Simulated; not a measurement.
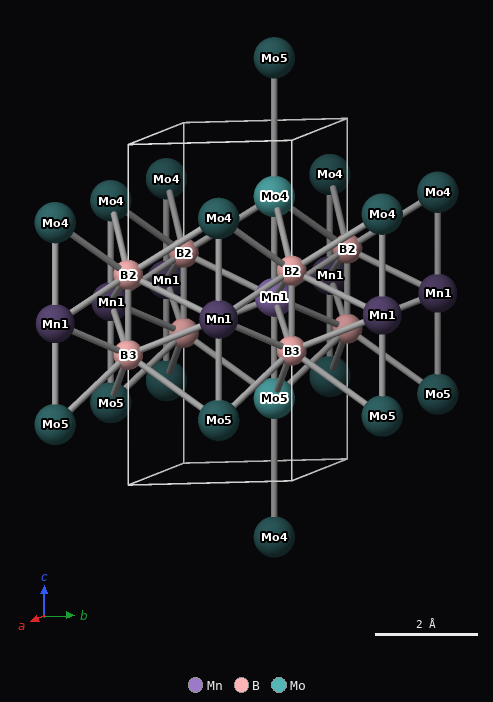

*The input geometry (ball-and-stick view of the cell of the calculation, seen slightly off an axis; neighbours outside the cell are drawn fainter; atoms are numbered from 1 in the order of the input).*

# MnMo2B2: single-point calculation

- system: MnMo2B2 (P-6m2, 5 atoms in the cell)
- method: DFT PBE, scalar-relativistic, plane waves, PAW, spin-polarised

The structure was made by a generator, so it may or may not be a known phase. Figures and captions count atoms from 1; the log counts them from 0 in places.

**Input**
```yaml
crystal:
  lattice:
    - [3.26839112, 0.0, 0.0]
    - [-1.63419556, 2.83050974, 0.0]
    - [0.0, 0.0, 6.76011021]
  atoms:
    - { symbol: Mn, position: [0.33333333, 0.66666667, 0.5], spin: 4.0 }
    - { symbol: B, position: [0.0, 0.0, 0.61757014] }
    - { symbol: B, position: [0.0, 0.0, 0.38242986] }
    - { symbol: Mo, position: [0.33333333, 0.66666667, 0.79641512] }
    - { symbol: Mo, position: [0.33333333, 0.66666667, 0.20358488] }
basis:
  ecutwfc: 420
kpoints:
  mp_grid: { grid: [6, 6, 4] }
hamiltonian:
  xc: pbe
scf:
  occupations: { method: gaussian, width: 0.1 }
  lower_state_search: "off"
output:
  forces: true
  stress: true
  eigenvalues: true
  populations: true
magnetization:
  spin_polarized: true
```

Machine: 1 thread of AMD EPYC (Zen 5), 64 GiB of memory available, shared host.

Launched with:
```bash
dft run input.yaml --threads 1 --pin off --max-ram 2560MiB --backend cpu --events-out ev --progress --plain --runs-dir out
```

**Output**
```
Engine: dft, x86_64-unknown-linux-gnu
Pseudopotentials: kind: paw
Pseudopotential: Mn, paw, valence charge 15, recommended cutoff 420 eV (normal), Mn.paw
Pseudopotential: B, paw, valence charge 3, recommended cutoff 420 eV (normal), B.paw
Pseudopotential: Mo, paw, valence charge 14, recommended cutoff 420 eV (normal), Mo.paw
Functional definition: PBE
  parameter kappa = 0.804
  parameter beta = 0.06672455060314922
  exchange = pbe_x(kappa = kappa, mu = beta*pi^2/3)
  correlation = pbe_c(beta = beta)
Crystal: 5 atoms, lattice volume = 62.539 Å³
Basis set: ecut = 420 eV, 1259 PW (Γ), exchange–correlation on 48×48×96 points (8 copies of the dense FFT grid, shifted against one another)
Bands: 32, of which v1, the nominal top of the filled ones, is band 25 counted from 1 (24 counted from 0)
Symmetry: 12 space group operations
Space group: P-6m2 (ITA 187), of the structure as read, at distance tolerance 4.0e-5 Å
Magnetic group: BNS 187.209 (UNI 1439), of the structure as read, at distance tolerance 4.0e-5 Å
k-points: 21 of 144 (time reversal used)
Non-local potential: Mn, projectors of the file, l = 0: 3, l = 1: 2, l = 2: 3, l = 3: 1
Non-local potential: B, projectors of the file, l = 0: 2, l = 1: 2, l = 2: 1
Non-local potential: Mo, projectors of the file, l = 0: 3, l = 1: 2, l = 2: 2, l = 3: 1
PAW form: soft (Blöchl's): semilocal exchange-correlation on the pseudo side does not see the compensation charge
PAW one-centre angular grid: Mn, 590 points (default); XC on 64 Gauss nodes
PAW one-centre angular grid: B, 110 points (default); XC on 64 Gauss nodes
PAW one-centre angular grid: Mo, 590 points (default); XC on 64 Gauss nodes
Initial density: superposition of atomic densities (chi_scale 0.1, normalization cell, long waves kept (reshape's long-wave potential 0.09 eV rms))
Starting moments: Σ|m| = 4 μB on 1 of 5 sites
Initial wavefunctions: pseudopotential atomic-orbital guess
Functional: x = pbe(κ = 0.804, μ = 0.2195149727645171), c = pbe(β = 0.06672455060314922)
SCF iter   1: F=—  HF=-14139.146870 eV  |F-HF|=—  |Δ(HF+E_count)|=         —  Δρ=3.13e-1 (↑1.15e-1 ↓3.13e-1)  dr2=2.83e2  dr2_m=9.37e0  M=1.511 μB ∫|m|=1.539 μB  β_m=0.30  ethr=3.10e-3  ⟨swp⟩=6.0  Hψ=5363  notcnv=0
preconditioner: auto → Kerker (q_TF=auto, 2.620 Å⁻¹)  [metal: Δε(μ)=0.023 eV  Ē_g=8.468 eV  σ=0.100 eV  W_gap=0.13  n_scr=22 (ndim 8)  ℏωp=23.5 eV  f_vac=0.000  D(μ)=6.46/eV (n_scr^D=80)]
spin=Collinear: Kerker preconditioning applied to the charge; magnetization (m = ρ↑ − ρ↓) channel mixes plain (no charge-response kernel on spin).
SCF iter   2: F=—  HF=-14123.061474 eV  |F-HF|=—  |Δ(HF+E_count)|=    1.61e1  Δρ=2.15e-1 (↑2.15e-1 ↓6.09e-2)  dr2=3.13e1  dr2_m=6.44e0  M=1.362 μB ∫|m|=1.846 μB  β_m=0.30  ethr=3.10e-3  ⟨swp⟩=4.0  Hψ=3669  notcnv=0  defer=59
SCF iter   3: F=—  HF=-14119.058797 eV  |F-HF|=—  |Δ(HF+E_count)|=    4.00e0  Δρ=1.13e-1 (↑8.05e-2 ↓1.13e-1)  dr2=2.67e1  dr2_m=4.37e0  M=1.712 μB ∫|m|=2.022 μB  β_m=0.30  ethr=3.10e-3  ⟨swp⟩=3.7  Hψ=3262  notcnv=0  defer=62
SCF iter   4: F=—  HF=-14116.931811 eV  |F-HF|=—  |Δ(HF+E_count)|=    2.13e0  Δρ=8.97e-2 (↑8.97e-2 ↓6.44e-2)  dr2=1.78e0  dr2_m=3.14e0  M=1.835 μB ∫|m|=2.343 μB  β_m=0.30  ethr=3.10e-3  ⟨swp⟩=3.6  Hψ=3174  notcnv=0  defer=58
SCF iter   5: F=—  HF=-14116.818552 eV  |F-HF|=—  |Δ(HF+E_count)|=   1.13e-1  Δρ=9.07e-2 (↑6.19e-2 ↓9.07e-2)  dr2=2.89e0  dr2_m=3.29e0  M=1.751 μB ∫|m|=2.238 μB  β_m=0.30  ethr=3.10e-3  ⟨swp⟩=2.2  Hψ=2260  notcnv=0  defer=57
SCF iter   6: F=—  HF=-14116.645555 eV  |F-HF|=—  |Δ(HF+E_count)|=   1.73e-1  Δρ=7.29e-2 (↑7.29e-2 ↓6.66e-2)  dr2=5.86e-2  dr2_m=2.78e0  M=1.862 μB ∫|m|=2.379 μB  β_m=0.30  ethr=3.10e-3  ⟨swp⟩=2.6  Hψ=1840  notcnv=0  defer=57
SCF iter   7: F=—  HF=-14116.956472 eV  |F-HF|=—  |Δ(HF+E_count)|=   3.11e-1  Δρ=6.38e-2 (↑5.40e-2 ↓6.38e-2)  dr2=1.49e-1  dr2_m=1.98e0  M=1.649 μB ∫|m|=2.153 μB  β_m=0.30  ethr=1.20e-4  ⟨swp⟩=1.7  Hψ=2024  notcnv=0  defer=56
Mixer restart at iter 7: flushing history
spin-set hold released at iteration 7 (the charge has settled, or the pull on large starting moments outlasts its swing): the magnetisation degrees of freedom join the quasi-Newton model from the next iteration; the mixer history was flushed
SCF iter   8: F=—  HF=-14117.171643 eV  |F-HF|=—  |Δ(HF+E_count)|=   2.15e-1  Δρ=5.37e-2 (↑5.37e-2 ↓4.80e-2)  dr2=2.68e-2  dr2_m=1.48e0  M=1.439 μB ∫|m|=1.967 μB  β_m=0.65  ethr=1.20e-4  ⟨swp⟩=2.1  Hψ=1981  notcnv=0  defer=56
SCF iter   9: F=—  HF=-14118.379738 eV  |F-HF|=—  |Δ(HF+E_count)|=    1.21e0  Δρ=9.48e-2 (↑3.29e-2 ↓9.48e-2)  dr2=1.38e1  dr2_m=6.04e-1  M=0.688 μB ∫|m|=1.059 μB  β_m=0.14  ethr=5.48e-5  ⟨swp⟩=3.6  Hψ=3502  notcnv=0  defer=53  recentre
SCF iter  10: F=—  HF=-14117.475405 eV  |F-HF|=—  |Δ(HF+E_count)|=   9.04e-1  Δρ=4.34e-2 (↑4.34e-2 ↓3.73e-2)  dr2=2.82e-2  dr2_m=9.31e-1  M=0.939 μB ∫|m|=1.560 μB  β_m=0.22  ethr=5.48e-5  ⟨swp⟩=3.2  Hψ=3401  notcnv=0  defer=58
SCF iter  11: F=—  HF=-14117.784474 eV  |F-HF|=—  |Δ(HF+E_count)|=   3.09e-1  Δρ=2.94e-2 (↑2.94e-2 ↓1.72e-2)  dr2=1.28e-1  dr2_m=2.87e-1  M=0.514 μB ∫|m|=0.996 μB  β_m=0.86  ethr=5.48e-5  ⟨swp⟩=2.5  Hψ=2679  notcnv=0  defer=61
SCF iter  12: F=—  HF=-14117.889379 eV  |F-HF|=—  |Δ(HF+E_count)|=   1.05e-1  Δρ=1.26e-2 (↑1.26e-2 ↓6.83e-3)  dr2=1.67e-1  dr2_m=2.62e-2  M=-0.330 μB ∫|m|=0.341 μB  β_m=0.84  ethr=5.48e-5  ⟨swp⟩=3.1  Hψ=3125  notcnv=0  defer=63
SCF iter  13: F=—  HF=-14117.891307 eV  |F-HF|=—  |Δ(HF+E_count)|=   1.93e-3  Δρ=4.40e-3 (↑3.68e-3 ↓4.40e-3)  dr2=2.80e-2  dr2_m=3.63e-3  M=-0.186 μB ∫|m|=0.274 μB  β_m=0.92  ethr=5.48e-5  ⟨swp⟩=2.5  Hψ=2409  notcnv=0  defer=57
SCF iter  14: F=—  HF=-14117.893790 eV  |F-HF|=—  |Δ(HF+E_count)|=   2.48e-3  Δρ=2.23e-3 (↑2.23e-3 ↓1.05e-3)  dr2=3.92e-3  dr2_m=9.22e-4  M=-0.142 μB ∫|m|=0.195 μB  β_m=0.94  ethr=5.48e-5  ⟨swp⟩=2.0  Hψ=1930  notcnv=0  defer=57
SCF iter  15: F=—  HF=-14117.894617 eV  |F-HF|=—  |Δ(HF+E_count)|=   8.27e-4  Δρ=6.74e-4 (↑6.74e-4 ↓5.25e-4)  dr2=1.15e-4  dr2_m=1.98e-4  M=-0.117 μB ∫|m|=0.121 μB  β_m=0.97  ethr=8.01e-6  ⟨swp⟩=2.3  Hψ=1829  notcnv=0  defer=57
SCF iter  16: F=—  HF=-14117.894938 eV  |F-HF|=—  |Δ(HF+E_count)|=   3.21e-4  Δρ=4.63e-4 (↑4.14e-4 ↓4.63e-4)  dr2=2.54e-4  dr2_m=6.99e-5  M=-0.086 μB ∫|m|=0.086 μB  β_m=0.97  ethr=2.35e-7  ⟨swp⟩=2.2  Hψ=2214  notcnv=0  defer=57
SCF iter  17: F=—  HF=-14117.895076 eV  |F-HF|=—  |Δ(HF+E_count)|=   1.38e-4  Δρ=2.18e-4 (↑1.70e-4 ↓2.18e-4)  dr2=3.49e-6  dr2_m=2.05e-5  M=-0.046 μB ∫|m|=0.047 μB  β_m=0.99  ethr=2.35e-7  ⟨swp⟩=2.1  Hψ=2014  notcnv=0  defer=57
SCF iter  18: F=—  HF=-14117.895674 eV  |F-HF|=—  |Δ(HF+E_count)|=   5.98e-4  Δρ=2.10e-4 (↑2.10e-4 ↓1.56e-4)  dr2=9.65e-5  dr2_m=4.45e-6  M=-0.022 μB ∫|m|=0.022 μB  β_m=0.99  ethr=7.12e-9  ⟨swp⟩=3.0  Hψ=2623  notcnv=0  defer=57
SCF iter  19: F=—  HF=-14117.895680 eV  |F-HF|=—  |Δ(HF+E_count)|=   5.69e-6  Δρ=6.36e-5 (↑5.59e-5 ↓6.36e-5)  dr2=6.83e-6  dr2_m=1.05e-6  M=-0.010 μB ∫|m|=0.010 μB  β_m=0.92  ethr=7.12e-9  ⟨swp⟩=2.4  Hψ=2335  notcnv=0  defer=57
SCF iter  20: F=—  HF=-14117.895682 eV  |F-HF|=—  |Δ(HF+E_count)|=   2.00e-6  Δρ=2.97e-5 (↑1.89e-5 ↓2.97e-5)  dr2=1.45e-6  dr2_m=7.85e-8  M=-0.002 μB ∫|m|=0.002 μB  β_m=0.96  ethr=7.12e-9  ⟨swp⟩=2.0  Hψ=2072  notcnv=0  defer=57
iter 21 did not close the SCF: its close was put off for a magnetic moment that had not settled (scf_convergence_deferred on its scf_iter line)
SCF iter  21: F=-14117.895682 eV  HF=-14117.895682 eV  |F-HF|=2.05e-9  |Δ(HF+E_count)|=   1.00e-7  Δρ=3.28e-6 (↑3.28e-6 ↓3.08e-6)  dr2=5.21e-9  dr2_m=4.61e-9  M=-0.001 μB ∫|m|=0.001 μB  β_m=0.98  ethr=2.04e-10  ⟨swp⟩=8.5  Hψ=6759  notcnv=0
iter 22 did not close the SCF: its close was put off for a magnetic moment that had not settled (scf_convergence_deferred on its scf_iter line)
SCF iter  22: F=-14117.895682 eV  HF=-14117.895682 eV  |F-HF|=2.29e-8  |Δ(HF+E_count)|=   1.27e-8  Δρ=3.05e-6 (↑3.05e-6 ↓2.42e-6)  dr2=2.44e-8  dr2_m=3.08e-10  M=-0.000 μB ∫|m|=0.000 μB  β_m=0.98  ethr=1.06e-11  ⟨swp⟩=1.8  Hψ=4017  notcnv=0
SCF iter  23: F=-14117.895682 eV  HF=-14117.895682 eV  |F-HF|=8.00e-11  |Δ(HF+E_count)|=  3.86e-10  Δρ=3.05e-7 (↑3.05e-7 ↓2.22e-7)  dr2=1.77e-10  dr2_m=1.33e-11  M=-0.000 μB ∫|m|=0.000 μB  ethr=1.06e-11  ⟨swp⟩=2.0  Hψ=3710  notcnv=0
WARN: the starting moments were not kept: the SCF closed with an absolute magnetisation of 1.2e-5 μB, where they sum to 4 μB in size (1 site). That is at most 0.1 of that sum. Measured as dr2_m measures the in/out step, that magnetisation stands 1.8e-11 eV from none, at or under the dr2_threshold of 1.0e-7 eV: it is no larger than a step whose dr2_m would equal this threshold. The system may hold no moment; this SCF shows only that its start led to no more than that. To try another start: raise the starting moments (crystal.atoms[].spin, magnetization.per_species, magnetization.initial_magnetization, or on a non-collinear deck that types none of these the spinor_matrix: blocks that start its atoms; where the total moment is fixed, keep their sum and leave initial_magnetization as it is; typed ones take the place of any that the run laid by itself, positive ones on a crystal's lanthanoids without a Hubbard term where scf.initial_density.shell_occupations: [] is typed) or, if the notice of its spin-set hold's release reads "site moments contracting" or "site moments show no strong build", lengthen the hold (scf.mixing.spin_hold: { on: { confirm: 4 } }). Each may lead to a state that holds a moment. A second SCF, from the converged charge density, with the starting moments and any scf.initial_density.shell_occupations laid on it anew, would have followed, and was not run: the deck does not ask for one (magnetization.retry_lost_moments is false, the default). To let it run, set magnetization.retry_lost_moments: true and run the deck again, where that key's refused combinations let it; where memory then withholds it, that run's warning says so.
SCF 1 converged in 23 iterations: F = -14117.895682 eV  dr2 = 1.77e-10
  greatest PAW one-centre occupation: 1.002 electrons in one spin orbital (limit 2), on the Mn atom at site 0 (counted from 0), in its partial waves of l = 1
```

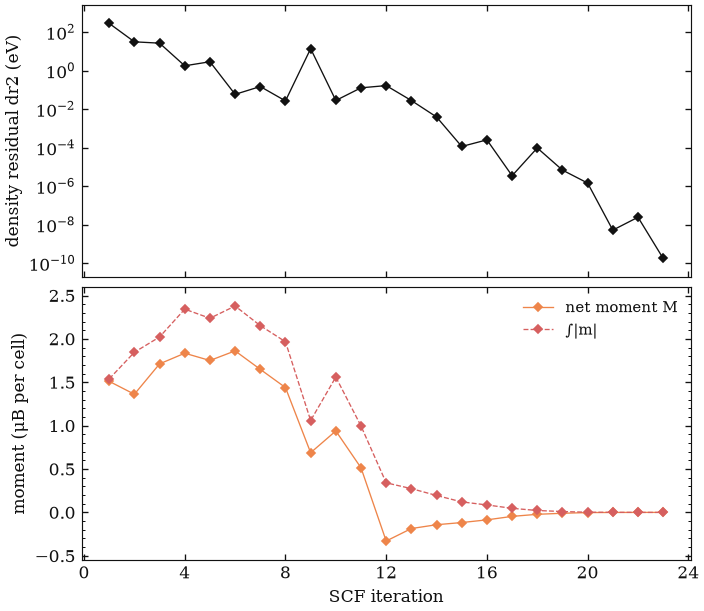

*Convergence of the self-consistent field: density residual dr2 and magnetic moment against the SCF iteration.*

The residual falls unevenly and jumps up by a factor of two or more 6 times on the way down. The net moment goes from 1.5 to 0.0 μB per cell, and ∫|m| falls to zero.

```
SCF converged after 23 iterations
Magnetization: -0.0000 μB (24.5000 up, 24.5000 down)
Absolute magnetization: 0.0000 μB (∫|ρ↑−ρ↓|, with the PAW one-centre terms)
Spin contamination: 0.0000 ħ² per cell (⟨S²⟩ above its minimum at these occupations)
Per-site moments (μB) at R_I (Å): [(-7.906532202822767e-7, 0.8265670376330296), (-2.6325782563505373e-7, 0.6556993606392318), (-2.632578257218744e-7, 0.6556993606392318), (-9.75936917631295e-7, 0.8265670376330296), (-9.759369173092655e-7, 0.8265670376330299)]
Free energy (F): -14117.895682 eV
Harris-Foulkes:  -14117.895682 eV  (|F-HF|=8.00e-11)
Internal energy: -14117.862899 eV  (E = F + TS)
E sigma→0 (E₀):  -14117.879291 eV
Entropy (-TS):   -0.032783 eV (-6.557 meV/atom)
Fermi energy:    15.659403 eV
--- Per-component energies (eV) ---
  E_band       = -435.133965
  E_kinetic    = 1305.763799
  E_local      = -5023.614209  (includes V_loc(G=0)·N_el)
  E_nonlocal   = 554.970698
  E_hartree    = 2003.127968
  E_xc         = -549.462814
  E_vxc        = -685.909659  (∫ρ·V_xc dr)
  E_paw        = -7860.694772  (= ΣΔE_a)
  E_vpaw       = -592.600159  (= ΣTr[D̂ρ^β])
  E_aug_tail   = 0.000055  (compensation charges beyond the density's cutoff)
  E_ewald      = -4547.953624
  E_smearing   = -0.032783  (= −TS)
  E_closure    = 0.000000  (closes the sum)
  Σ components = -14117.895682   (vs F -14117.895682, Δ=0.00e0)
--- Forces (eV/Å), atoms counted from 1 ---
  atom   1  Mn     0.00000000     0.00000000     0.00000000
  atom   2  B      0.00000000    -0.00000000     1.72194622
  atom   3  B     -0.00000000    -0.00000000    -1.72194622
  atom   4  Mo     0.00000000     0.00000000     6.83905133
  atom   5  Mo     0.00000000     0.00000000    -6.83905133
  max |Σ_I F_I| component: 1.13e-16 eV/Å
--- Stress (GPa, compression-positive) ---
        5.413750       0.000000       0.000000
        0.000000       5.413750       0.000000
        0.000000       0.000000      71.083022
  P = ⅓ Tr σ = 27.3035 GPa (273.035 kbar)
--- Band table (eV; the first three rows and the last of 42) ---
  k-point 0 ↑: bands = ["-63.7864", "-45.1080", "-45.1080", "-33.2463", "-32.4000", "-32.4000", "-19.7077", "-19.0489", "-19.0489", "-19.0193", "-19.0193", "-18.9504", "4.0500", "8.8846", "10.1878", "11.0478", "11.0478", "11.3087", "11.9926", "11.9926", "14.6202", "14.6202", "15.1861", "15.1861", "15.4596", "15.4596", "15.6951", "15.8055", "19.1137", "19.1137", "19.7795", "21.7171"]
  k-point 1 ↑: bands = ["-63.7864", "-45.1423", "-45.0733", "-33.2481", "-32.4000", "-32.4000", "-19.6006", "-19.0617", "-19.0561", "-19.0561", "-19.0121", "-19.0121", "4.0749", "8.5921", "10.6474", "11.0669", "11.0669", "11.7055", "11.8889", "11.8889", "14.4731", "14.4731", "14.7748", "15.5207", "15.5373", "15.5373", "15.6605", "15.6605", "18.5673", "18.5673", "20.1481", "21.9642"]
  k-point 2 ↑: bands = ["-63.7864", "-45.1564", "-45.0588", "-33.2500", "-32.4000", "-32.4000", "-19.3771", "-19.2894", "-19.0614", "-19.0614", "-19.0067", "-19.0067", "4.1001", "8.3880", "11.0120", "11.0886", "11.0886", "11.7923", "11.7923", "12.5308", "13.5903", "14.3626", "14.3626", "15.1697", "15.7142", "15.7142", "16.1329", "16.1329", "17.9232", "17.9232", "20.4622", "22.2060"]
  k-point 20 ↓: bands = ["-63.7829", "-45.1278", "-45.0309", "-33.2449", "-32.4333", "-32.4283", "-19.3338", "-19.2570", "-19.2521", "-19.2417", "-19.1951", "-19.1799", "5.9749", "9.0621", "10.1097", "10.4096", "11.9354", "12.4376", "12.7251", "12.9607", "14.0326", "14.0506", "14.2249", "15.5370", "15.9987", "16.5423", "16.9482", "17.0122", "17.3633", "18.7037", "19.4912", "20.2265"]
--- Löwdin populations: 5 sites ---
  site symbol       q [e]    m [muB]
     0     Mn     14.4074    -0.0000
     1      B      3.5377    -0.0000
     2      B      3.5377    -0.0000
     3     Mo     13.6667    -0.0000
     4     Mo     13.6667    -0.0000
  spilling = 0.003752 (of n_electrons = 49.000000)
```

**File populations.tsv**
```
# site	symbol	l	j	q_up	q_dn
# orbitals = lowdin
# n_electrons = 49.000000
# spilling = 0.003752
0	Mn	0_3S	-	0.996143	0.996143
0	Mn	0_4S	-	0.171794	0.171794
0	Mn	1_3P	-	2.986161	2.986161
0	Mn	2_3D	-	3.049610	3.049611
1	B	0_2S	-	0.446211	0.446211
1	B	1_2P	-	1.322613	1.322614
2	B	0_2S	-	0.446211	0.446211
2	B	1_2P	-	1.322613	1.322614
3	Mo	0_4S	-	0.967090	0.967090
3	Mo	0_5S	-	0.288104	0.288104
3	Mo	1_4P	-	2.977213	2.977213
3	Mo	2_4D	-	2.600950	2.600951
4	Mo	0_4S	-	0.967090	0.967090
4	Mo	0_5S	-	0.288104	0.288104
4	Mo	1_4P	-	2.977213	2.977213
4	Mo	2_4D	-	2.600950	2.600951
```

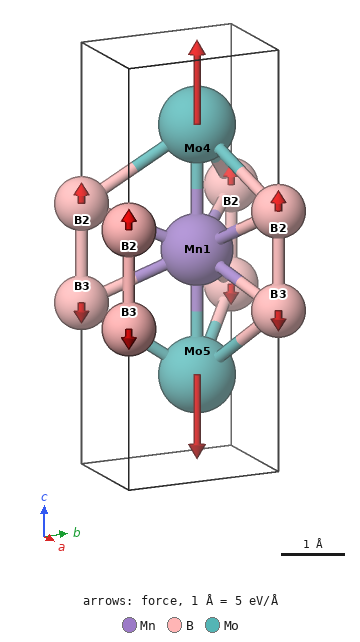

*Forces on the atoms as red arrows (ball-and-stick view of the cell of the calculation, seen slightly off an axis; atoms are numbered from 1 in the order of the input).*

The largest act on Mo4, Mo5 (6.84 eV/Å). The geometry is not a stationary point of this energy.

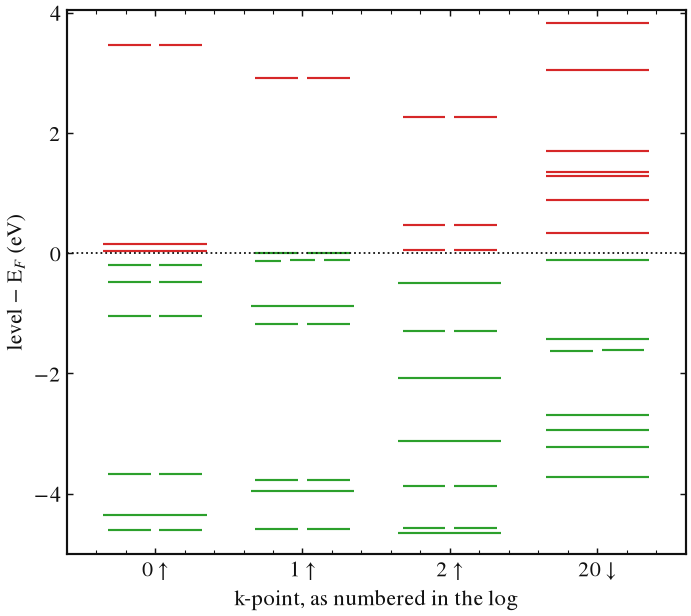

*Kohn–Sham levels near the Fermi level (dotted) at the few k-points that the log prints; levels within 0.02 eV of each other stand side by side.*

The system is metallic on the full mesh.

**Summary**

- outcome: converged
- space group (tolerance 0.01 Å): P-6m2 (187)
- electrons treated: 49
- free energy: −14117.8957 eV
- Fermi energy: 15.659 eV
- gap on the k-point mesh: none (metallic)
- net moment of the cell: 0.00 μB
- integrated absolute moment: 0.00 μB
- pressure: 27.30 GPa
- largest force (length of the vector): 6.839 eV/Å
- wall time: 7.2 s
- peak memory: 0.42 GiB

Warnings of the run: some starting moments were not kept.
